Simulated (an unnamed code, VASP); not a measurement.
# PbO in two plane-wave programs, part 2 of 2

One calculation is typed for both programs; each brings its own data sets. How far apart do they land? The cell is generated by rule, not measured, and may not be a known phase. The cell is taken from a series of VASP runs on this material, whose earlier steps may have relaxed, scaled or displaced it; both programs get it as it stands. Valence electrons are named where the data sets of a main pair hold unlike numbers.

VASP 6.6.1 and the unnamed code.

So far: The structure; the unnamed code: band structure, HSE06.

## 3. VASP: band structure, HSE06

Level of this step: HSE06; plane waves and PAW (Pb_d, O); invented cell (VASP).

The same cell, functional, mesh and smearing now go to VASP, with its own data sets.

Lines of VASP's logs that name or quote its potential files are left out.

The run reads the wave functions of an earlier VASP run, which isn't shown here.

INCAR

```
SYSTEM = PbO
PREC = Accurate
ENCUT = 520
EDIFF = 1E-06
NELM = 100
ISMEAR = 0
SIGMA = 0.02
LREAL = .FALSE.
ALGO = Normal
LHFCALC = .TRUE.
AEXX = 0.25
GGA = PE
HFSCREEN = 0.2
LASPH = .TRUE.
NBANDS = 16
PRECFOCK = Fast
LORBIT = 11
LWAVE = .FALSE.
LCHARG = .FALSE.
KPAR = 4
ISIF = 2
```

POSCAR

```
PbO
1.0
    0.0000000000      2.4826100000      2.4826100000
    2.4826100000      0.0000000000      2.4826100000
    2.4826100000      2.4826100000      0.0000000000
Pb O
1 1
Direct
    0.0000000000      0.0000000000      0.0000000000
    0.2500000000      0.2500000000      0.2500000000
```

KPOINTS

```
Automatic mesh
0
Gamma
6 6 6
0 0 0
```

KPOINTS_OPT

```
Line mode
8
Line-mode
Reciprocal
  0.00000000   0.00000000   0.00000000 GAMMA
  0.50000000   0.00000000   0.50000000 X

  0.50000000   0.00000000   0.50000000 X
  0.50000000   0.25000000   0.75000000 W

  0.50000000   0.25000000   0.75000000 W
  0.37500000   0.37500000   0.75000000 K

  0.37500000   0.37500000   0.75000000 K
  0.00000000   0.00000000   0.00000000 GAMMA

  0.00000000   0.00000000   0.00000000 GAMMA
  0.50000000   0.50000000   0.50000000 L

  0.50000000   0.50000000   0.50000000 L
  0.62500000   0.25000000   0.62500000 U

  0.62500000   0.25000000   0.62500000 U
  0.50000000   0.25000000   0.75000000 W

  0.50000000   0.25000000   0.75000000 W
  0.50000000   0.50000000   0.50000000 L

  0.50000000   0.50000000   0.50000000 L
  0.37500000   0.37500000   0.75000000 K

  0.62500000   0.25000000   0.62500000 U
  0.50000000   0.00000000   0.50000000 X
```

Potentials, in the order of the species: Pb_d and O (PBE family, release 64).

On the command line:

```sh
$ mpirun -np 4 vasp_std
```

Numbers of over 12 decimals in the logs are rounded to 6 here.

Log:

```text
[banner, memory and clock lines left out]
running    4 mpi-ranks, on    1 nodes
 distrk:  each k-point on    1 cores,    4 groups
 distr:  one band on    1 cores,    1 groups

 POSCAR found type information on POSCAR PbO
 POSCAR found :  2 types and       2 ions
 LDA part: xc-table for (Slater+PW92), standard interpolation
 found WAVECAR, reading the header
 POSCAR, INCAR and KPOINTS ok, starting setup
 FFT: planning ... GRIDC
 FFT: planning ... GRID_SOFT
 FFT: planning ... GRID
 reading WAVECAR
 the WAVECAR file was read successfully
 initial charge from wavefunction
 entering main loop
       N       E                     dE             d eps       ncg     rms          rms(c)
DAV:   1    -0.110223763271E+02   -0.11022E+02   -0.45098E-01   624   0.891E+00    0.566E-01
DAV:   2    -0.110232289577E+02   -0.85263E-03   -0.37245E-02   592   0.149E+00    0.313E-01
DAV:   3    -0.110222517439E+02    0.97721E-03   -0.56155E-03   720   0.675E-01    0.212E-01
DAV:   4    -0.110219826032E+02    0.26914E-03   -0.37637E-04   688   0.349E-01    0.119E-01
DAV:   5    -0.110218809520E+02    0.10165E-03   -0.25656E-04   656   0.173E-01    0.556E-02
DAV:   6    -0.110218585224E+02    0.22430E-04   -0.21940E-05   800   0.483E-02    0.319E-02
DAV:   7    -0.110218518350E+02    0.66874E-05   -0.93984E-06   736   0.324E-02    0.197E-02
DAV:   8    -0.110218513002E+02    0.53476E-06   -0.26613E-06   560   0.152E-02
   1 F= -.11021851E+02 E0= -.11021602E+02  d E =-.499338E-03
 Start KPOINTS_OPT (optional k-point list driver)
k-point batch [1-16\80]
       N       E                     dE             ncg
DAV:   1     0.163953681417E+04   -0.81323E+04      528
DAV:   2    -0.138109061894E+04   -0.30206E+04      600
DAV:   3    -0.158609414377E+04   -0.20500E+03      608
DAV:   4    -0.159162333202E+04   -0.55292E+01      728
DAV:   5    -0.159175734479E+04   -0.13401E+00      800
DAV:   6    -0.159176133250E+04   -0.39877E-02      792
DAV:   7    -0.159176146281E+04   -0.13031E-03      824
DAV:   8    -0.159176146385E+04   -0.10386E-05      576
DAV:   9    -0.159176146391E+04   -0.59781E-07      616
[...]
k-point batch [65-80\80]
       N       E                     dE             ncg
DAV:   1     0.149055691674E+04   -0.11798E+05      520
DAV:   2    -0.140547914241E+04   -0.28960E+04      648
DAV:   3    -0.159452894119E+04   -0.18905E+03      576
DAV:   4    -0.159906125511E+04   -0.45323E+01      720
DAV:   5    -0.159921034160E+04   -0.14909E+00      816
DAV:   6    -0.159921503330E+04   -0.46917E-02      784
DAV:   7    -0.159921516526E+04   -0.13196E-03      824
DAV:   8    -0.159921516632E+04   -0.10600E-05      576
DAV:   9    -0.159921516639E+04   -0.65284E-07      632
```

Hardware: 4 MPI ranks of Intel Xeon 6975P-C (Granite Rapids), shared host.

OUTCAR, selected parts (step 3):

```text
ion  position               nearest neighbor table
   1  0.000  0.000  0.000-   2 2.15   2 2.15   2 2.15   2 2.15
   2  0.250  0.250  0.250-   1 2.15   1 2.15   1 2.15   1 2.15

  LATTYP: Found a face centered cubic cell.
 ALAT       =     4.9652200000

 Subroutine GETGRP returns: Found 24 space group operations
 (whereof 24 operations were pure point group operations)

The static configuration has the point symmetry T_d .

 Found     16 irreducible k-points:

   k-points           NKPTS =     16   k-points in BZ     NKDIM =    216   number of bands    NBANDS=     16

   dimension x,y,z NGX =    28 NGY =   28 NGZ =   28
   dimension x,y,z NGXF=    56 NGYF=   56 NGZF=   56

   ENCUT  =  520.0 eV  38.22 Ry    6.18 a.u.   6.53  6.53  6.53*2*pi/ulx,y,z

   NELECT =      20.0000    total number of electrons

 k-points in reciprocal lattice and weights: Automatic mesh
   0.00000000  0.00000000  0.00000000       0.005
   0.16666667  0.00000000  0.00000000       0.037
   0.33333333  0.00000000  0.00000000       0.037
   0.50000000  0.00000000  0.00000000       0.019
   0.16666667  0.16666667  0.00000000       0.028
   0.33333333  0.16666667  0.00000000       0.111
   0.50000000  0.16666667  0.00000000       0.111
  -0.33333333  0.16666667  0.00000000       0.111
  -0.16666667  0.16666667  0.00000000       0.056
[...]
-0.33333333  0.33333333  0.16666667       0.111
  -0.33333333  0.50000000  0.16666667       0.056

  exchange ACFDT corr.  =         0.00000000  see jH, gK, PRB 81, 115126

 average (electrostatic) potential at core
       1 -82.1918       2 -60.7354

 E-fermi :   9.6836

 k-point     1 :       0.0000    0.0000    0.0000
  band No.  band energies     occupation
    ...
      6      -9.5794      2.00000
      7       1.2625      2.00000
      8       4.3468      2.00000
      9       4.3468      2.00000
     10       4.3468      2.00000
     11      16.4260      0.00000
     12      16.4260      0.00000
     13      16.4260      0.00000
     14      20.8822      0.00000
     15      23.2293      0.00000
    ...

 k-point     2 :       0.1667    0.0000    0.0000
  band No.  band energies     occupation
    ...
      6      -9.5799      2.00000
      7       0.4823      2.00000
      8       4.1254      2.00000
      9       4.1254      2.00000
     10       4.9111      2.00000
     11      14.1655      0.00000
     12      16.6348      0.00000
     13      16.6348      0.00000
     14      20.8801      0.00000
     15      22.6489      0.00000
    ...

 k-point     3 :       0.3333    0.0000    0.0000
  band No.  band energies     occupation
    ...
      6      -9.2162      2.00000
      7      -1.2204      2.00000
      8       3.6941      2.00000
      9       3.6941      2.00000
     10       5.9214      2.00000
     11      12.2498      0.00000
     12      16.7172      0.00000
     13      16.7172      0.00000
     14      19.6364      0.00000
     15      23.0545      0.00000
    ...

  Total        9.9430852      9.9430852      9.9430852      0.0000000     -0.0000000      0.0000000
  in kB      520.5665374    520.5665374    520.5665374      0.0000000     -0.0000000      0.0000000
  external PRESSURE =     520.5665374 kB  Pullay stress =       0.0000000 kB

  energy-cutoff  :      520.00
  volume of cell :       30.60
      direct lattice vectors                 reciprocal lattice vectors
     0.000000000  2.482610000  2.482610000    -0.201400945  0.201400945  0.201400945
     2.482610000  0.000000000  2.482610000     0.201400945 -0.201400945  0.201400945
     2.482610000  2.482610000  0.000000000     0.201400945  0.201400945 -0.201400945

 POSITION                                       TOTAL-FORCE (eV/Angst)
 -----------------------------------------------------------------------------------
      0.00000      0.00000      0.00000        -0.000000     -0.000000     -0.000000
      1.24131      1.24131      1.24131         0.000000      0.000000      0.000000
 -----------------------------------------------------------------------------------
    total drift:                                0.000002      0.000004      0.000003

  FREE ENERGIE OF THE ION-ELECTRON SYSTEM (eV)
  ---------------------------------------------------
  free  energy   TOTEN  =       -11.0218513002 eV

  energy  without entropy=      -11.0213519625  energy(sigma->0) =      -11.02160163

 total charge
# of ion       s       p       d       tot
------------------------------------------
    1        1.451   0.763   9.929  12.143
    2        1.641   3.486   0.000   5.127
--------------------------------------------------
tot          3.092   4.249   9.929  17.270

[... 3 further parts left out ...]
```

The k-mesh is coarse for a metal. The PAW data sets were made with PBE, which is usual practice but a small mismatch for other functionals.

## 4. Comparison

Known differences besides the potentials themselves: exact exchange at q = 0 is treated differently, which shows on coarse meshes; VASP keeps PBE cores, the unnamed code makes them for the functional; the cutoff is 420 eV in the unnamed code and 520 eV in VASP; VASP takes a coarser grid for exact exchange (PRECFOCK = Fast). Total energies have different zeros and are not compared.

Both answers:

| quantity | unnamed code | VASP | difference |
| --- | --- | --- | --- |
| pressure (GPa) | 51.59 | 52.06 | -0.47 |
| pressure without the unnamed code's Pulay correction (GPa) | 51.33 | 52.06 | -0.73 |

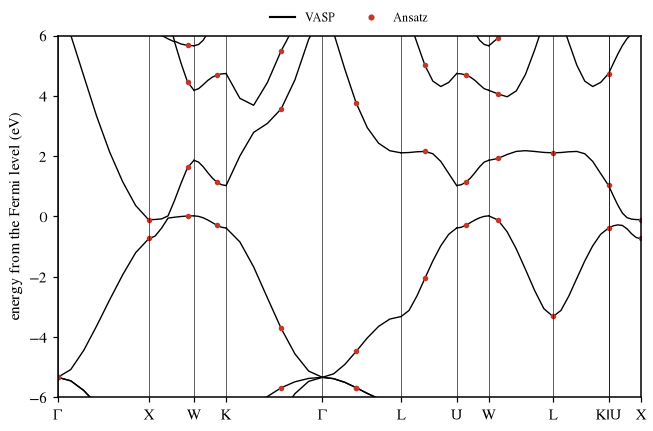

Bands from VASP (lines) and levels from the unnamed code (dots). Dots without a line are higher empty bands that the VASP plot leaves out.

Levels from 3 eV below to 2 eV above the Fermi level differ by 8 meV r.m.s. and 16 meV at most; each VASP level is matched to the nearest of the unnamed code, which flatters the figure a little. The unnamed code's pressure holds a Pulay correction of 0.26 GPa; VASP's holds none.

## 5. Results

* r.m.s. difference of levels near the Fermi level (band structure, HSE06): 8.1 meV

The r.m.s. difference of levels near the Fermi level is 8.1 meV (band structure, HSE06), within the 80 meV picked in this series as the mark of a large difference. Such differences can come from data sets, numerical settings and the points named under the comparisons, not from the functional's error against experiment.

[Lines on the potential files, build, host, timing and source positions are cut from VASP's logs without a mark.]

[Logs are printed without paths, hosts, clocks, repeated set-up lines and the standing remarks that a program may print on its own settings, such as how far it seeks lower states.]

[Hosts, paths, dates, database ids (printed as entryN), source tags and the programs' standing remarks are cut or masked in the printed files.]
